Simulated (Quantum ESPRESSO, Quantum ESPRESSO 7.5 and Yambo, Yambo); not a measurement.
# Excitons of SnSe2 (1T monolayer) on ever denser meshes

Wanted: excitons and ε₂ of SnSe2 (1T monolayer), with cost.

Calculated with Quantum ESPRESSO 7.5 and Yambo 5.3.0; PBE and many-body steps on it, plane waves.

## (1) The starting structure

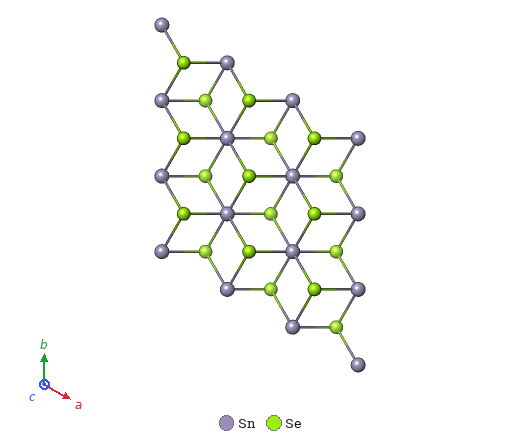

The starting structure, seen from above (tin purple, selenium green). 3×3×1 cells are drawn. Some periodic images of atoms are drawn too.

The cell holds 3 atoms: 1 Sn and 2 Se. Its edges and angles: a = 3.872 Å, b = 3.872 Å, c = 15.000 Å, α = 90.0°, β = 90.0°, γ = 120.0°. Vacuum lies along c.

The structure was relaxed with PBE. The runs that relaxed it are not among those shown.

## (2) Empty states on the mesh, 6×6×1 mesh, 168 bands

This step: Quantum ESPRESSO 7.5; DFT, PBE, plane waves, norm-conserving pseudopotentials.

The sums over transitions need many empty states on a uniform mesh; this step solves for them.

File pw.in:

```
&control
  calculation = 'nscf'
  prefix = 'x'
  outdir = 'o'
  pseudo_dir = 'pseudo'
/
&system
  ibrav = 0
  nat = 3
  ntyp = 2
  ecutwfc = 104.0
  nbnd = 168
  force_symmorphic = .true.
/
&electrons
  conv_thr = 1e-9
  electron_maxstep = 80
  diago_full_acc = .true.
  diago_thr_init = 5e-6
/
ATOMIC_SPECIES
  Sn 118.71 Sn.upf
  Se 78.971 Se.upf
CELL_PARAMETERS angstrom
  3.8716528882 -0.0000000000 0.0000000000
  -1.9358264441 3.3529497558 0.0000000000
  0.0000000000 0.0000000000 15.0000000000
ATOMIC_POSITIONS crystal
  Sn 0.0000000000 0.0000000000 0.5000000000
  Se 0.3333333333 0.6666666667 0.6064274141
  Se 0.6666666667 0.3333333333 0.3935725859
K_POINTS automatic
  6 6 1 0 0 0
```

Started as:

```console
> OMP_NUM_THREADS=1 mpirun -n 16 pw.x -nk 4 -in pw.in > pw.out
```

Output:

```text
Program PWSCF v.7.5 starts

     This program is part of the open-source Quantum ESPRESSO suite
     for quantum simulation of materials; please cite
         "P. Giannozzi et al., J. Phys.:Condens. Matter 21 395502 (2009);
         "P. Giannozzi et al., J. Phys.:Condens. Matter 29 465901 (2017);
         "P. Giannozzi et al., J. Chem. Phys. 152 154105 (2020);
     in publications or presentations arising from this work. More details at

     Atomic positions and unit cell read from directory:
     o/x.save/

     Message from routine setup:
[...]
-206.8538-206.8538-146.3464-146.3464-146.3464-146.3464-146.3058-146.3058
[...]
[... 9 further rows ...]
    42.1100  42.4864  42.7613  42.8413  42.9820  43.1381  43.2301  43.7003
    43.9834  44.1262  44.1897  44.4683  44.6307  44.6765  44.8327  45.2257

          k = 0.0000-0.5774 0.0000 ( 23536 PWs)   bands (ev):

     [... further k-points ...]

     highest occupied, lowest unoccupied level (ev):     0.1392    0.9303

     XML data file, pseudopotentials, collected wavefunctions

=------------------------------------------------------------------------------=
   JOB DONE.
=------------------------------------------------------------------------------=
```

Run time: 21 s. Hardware: 16 MPI ranks of Arm Neoverse V2, shared host; peak memory 2.3 GiB; 5.6 min of CPU time.

This step gave:

- gap: 0.7911 eV
- k of the valence top: 0, 0.1667, 0
- k of the conduction bottom: 0, -0.5, 0
- least direct gap: 1.097 eV
- k points computed: 7
- lowest point of the top converged band, above the valence top: 44.50 eV

On this mesh the gap is 0.791 eV.

The density comes from a self-consistent run that is not shown.

## (3) Conversion and set-up

This step: Yambo 5.3.0; conversion and set-up on PBE, plane waves, norm-conserving pseudopotentials.

The states are converted to the many-body program's format and the q mesh is built.

Started as:

```console
> (cd o/x.save; p2y > p2y.log; mv SAVE ../..); yambo > setup.log
```

Output:

```text
 Yambo, version 5.3.0

 [02] CORE Variables Setup
 =========================

  [02.01] Unit cells
  ==================

  Cell kind             :  HCP
  Atoms in the cell     :  Sn  Se
  number of Sn atoms    :  1
  number of Se atoms    :  2

  List of atomic masses
  Mass of Sn    :  118.7100
  Mass of Se    :  78.97100

  List of atomic coordinates    : [cc]
  Sn1       :   0.00000   0.00000  14.17295  order 1
  Se1       : -0.36582E-09   4.2241       17.190      order 2
  Se2       :   3.65818   2.11205  11.15617  order 3

[...]
BZ  Q-points                                      :   36

 K/Q-points units:
 rlu = crystal or reduced units; cc = cartesian coordinates; iku = interal k-units

 Q [1]          [rlu]:  0.000000  0.000000  0.000000
 Q [2]          [rlu]:  0.10056E-17  0.16667       0.0000
 Q [3]          [rlu]:  0.20113E-17  0.33333       0.0000
 Q [4]          [rlu]: -0.30169E-17 -0.50000       0.0000
 Q [5]          [rlu]:  0.166667  0.166667  0.000000
 Q [6]          [rlu]:  0.166667  0.333333  0.000000
 Q [7]          [rlu]:  0.333333  0.333333  0.000000

  [03.01] X indexes
  =================

   [03.01.01] Sigma indexes
   ========================

 [06] Game Over & Game summary
```

## (4) Screening and self-energy, 6×6×1 mesh, 168 bands, screening to 129.3 eV

G0W0 replaces the xc potential by the self-energy, built once from these orbitals. Only a window of levels is corrected, while the sums run over the empty bands that the input names.

This step: G0W0 on PBE, plane waves, norm-conserving pseudopotentials.

File gw1.in:

```
HF_and_locXC
gw0
dyson
ppa
em1d
rim_cut
rim_w
RandQpts= 3000000
RandGvec= 100 RL
CUTGeo= "slab z"
RandGvecW= 9 RL
EXXRLvcs= 104 Ry
VXCRLvcs= 416 Ry
Chimod= "HARTREE"
% BndsRnXp
 1 | 168 |
%
NGsBlkXp= 9.5 Ry
% LongDrXp
 1 | 1 | 0 |
%
% GbndRnge
 1 | 168 |
%
DysSolver= "n"
ExtendOut
PPAPntXp= 27.21138 eV
% QPkrange
 2 | 2 | 34 | 37 |
 4 | 4 | 34 | 37 |
 1 | 1 | 34 | 37 |
%
```

Started as:

```console
> OMP_NUM_THREADS=2 mpirun -n 8 yambo -F gw1.in -J gw1 -C gw1 > gw1.log
```

Output:

```text
 Yambo, version 5.3.0

 [02] CORE Variables Setup
 =========================

  [... cell, symmetries and grids as in the set-up ...]

  [02.05] Energies & Occupations
  ==============================

  [X] === General ===
  [X] Electronic Temperature                        :  0.000000  0.000000 [eV K]
  [X] Bosonic    Temperature                        :  0.000000  0.000000 [eV K]
  [X] Finite Temperature mode                       : no
  [X] El. density                                   :  0.35949E+24 [cm-3]
[...]
QP @ state[ 1 ] b range                          :   34   37
  QP @ state[ 2 ] K range                          :   4   4
  QP @ state[ 2 ] b range                          :   34   37
  GF energies kind                                 : Perdew, Burke & Ernzerhof(X)+Perdew, Burke & Ernzerhof(C)
  GF WF`s kind                                     : Perdew, Burke & Ernzerhof(X)+Perdew, Burke & Ernzerhof(C)
  Xs energies kind                                 : Perdew, Burke & Ernzerhof(X)+Perdew, Burke & Ernzerhof(C)
  Xs WF`s kind                                     : Perdew, Burke & Ernzerhof(X)+Perdew, Burke & Ernzerhof(C)

 [14] Game Over & Game summary
```

Numbers from this step:

```yaml
g0w0_gap_on_the_points_computed: 1.861 eV
starting_gap_on_the_mesh: 0.7911 eV
k_of_the_valence_top: 0, 0.1667, 0
k_of_the_conduction_bottom: 0, -0.5, 0
least_direct_g0w0_gap_on_the_computed_points: 2.225 eV
```

The gap on the mesh goes from 0.79 eV to 1.86 eV, a correction of +1.07 eV.

The gap opens by 1.070 eV; the next steps shift the empty bands rigidly by 1.128 eV, the correction at the start's least direct gap. The exciton steps add spin-orbit coupling, which this shift does not hold.

## (5) Empty states on the mesh, 6×6×1 mesh, 116 bands

This step: Quantum ESPRESSO 7.5; DFT, PBE with spin-orbit coupling, plane waves, norm-conserving pseudopotentials.

Edit pw.in of step 2 so:

```diff
@@ -11,4 +11,6 @@
   ecutwfc = 104.0
-  nbnd = 168
+  nbnd = 116
   force_symmorphic = .true.
+  noncolin = .true.
+  lspinorb = .true.
 /
```

Started as:

```console
> OMP_NUM_THREADS=1 mpirun -n 16 pw.x -nk 4 -in pw.in > pw.out
```

Output:

```text
[banner, memory and clock lines left out]
Program PWSCF v.7.5 starts

     Atomic positions and unit cell read from directory:
     o/x.save/

     Message from routine setup:
     using ibrav=0 with symmetry is DISCOURAGED, use correct ibrav instead

     bravais-lattice index     =            0
     lattice parameter (alat)  =       7.3164  a.u.
     unit-cell volume          =    1314.0483 (a.u.)^3
     number of atoms/cell      =            3
     number of atomic types    =            2
     number of electrons       =        70.00
[...]
-206.7643-206.7643-206.7643-206.7643-150.2387-150.2387-150.2387-150.2387
  -144.3807-144.3807-144.3807-144.3807-144.3533-144.3533-144.3533-144.3533
  -128.8824-128.8824 -89.9351 -89.9351 -82.3739 -82.3739 -82.3673 -82.3673
[...]
4.2805   4.2805   5.5355   5.5355   5.8367   5.8367   6.4775   6.4775
     [... 3 further rows ...]
    13.1982  13.1982  13.2391  13.2391  13.5775  13.5775  15.4847  15.4847
    15.5773  15.5774  15.7642  15.7642

          k = 0.0000-0.5774 0.0000 ( 23536 PWs)   bands (ev):

     [... further k-points ...]

     highest occupied, lowest unoccupied level (ev):     0.2006    0.9513

     XML data file, pseudopotentials, collected wavefunctions
```

The job ended after 20 s (16 MPI ranks; peak memory 2.9 GiB; 5.2 min of CPU time).

This step gave:

```yaml
gap: 0.7507 eV
k_of_the_valence_top: 0, 0, 0
k_of_the_conduction_bottom: 0, -0.5, 0
least_direct_gap: 1.079 eV
k_points_computed: 7
lowest_point_of_the_top_converged_band_above_the_valence_top: 14.78 eV
```

On this mesh the gap is 0.751 eV.

The density comes from a self-consistent run that is not shown, made with spin-orbit coupling and fully relativistic files.

## (6) Conversion and set-up

This step: Yambo 5.3.0; conversion and set-up on PBE with spin-orbit coupling, plane waves, norm-conserving pseudopotentials.

Started as:

```console
> (cd o/x.save; p2y > p2y.log; mv SAVE ../..); yambo > setup.log
```

Output:

```text
 Yambo, version 5.3.0

 [02] CORE Variables Setup
 =========================

  [02.01] Unit cells
  ==================

  Cell kind             :  HCP
  Atoms in the cell     :  Sn  Se
  number of Sn atoms    :  1
  number of Se atoms    :  2

  List of atomic masses
  Mass of Sn    :  118.7100
  Mass of Se    :  78.97100

  List of atomic coordinates    : [cc]
  Sn1       :   0.00000   0.00000  14.17295  order 1
  Se1       : -0.36582E-09   4.2241       17.190      order 2
  Se2       :   3.65818   2.11205  11.15617  order 3

[...]
BZ  Q-points                                      :   36

 K/Q-points units:
 rlu = crystal or reduced units; cc = cartesian coordinates; iku = interal k-units

 Q [1]          [rlu]:  0.000000  0.000000  0.000000
 Q [2]          [rlu]:  0.10056E-17  0.16667       0.0000
 Q [3]          [rlu]:  0.20113E-17  0.33333       0.0000
 Q [4]          [rlu]: -0.30169E-17 -0.50000       0.0000
 Q [5]          [rlu]:  0.166667  0.166667  0.000000
 Q [6]          [rlu]:  0.166667  0.333333  0.000000
 Q [7]          [rlu]:  0.333333  0.333333  0.000000

  [03.01] X indexes
  =================

   [03.01.01] Sigma indexes
   ========================

 [06] Game Over & Game summary
```

(Part 1 of 4 ends here.)

[Paths, hosts, dates, memory and timing lines, banners, echoed tables and standing remarks are left out of the program output.]

[Logs are printed without paths, hosts, clocks, repeated set-up lines and the standing remarks that a program may print on its own settings, such as how far it seeks lower states.]

[Runs of the session that timed out or met a known fault of the program may be left out.]

[Hosts, paths, dates, database ids (printed as entryN), source tags and the programs' standing remarks are cut or masked in the printed files.]
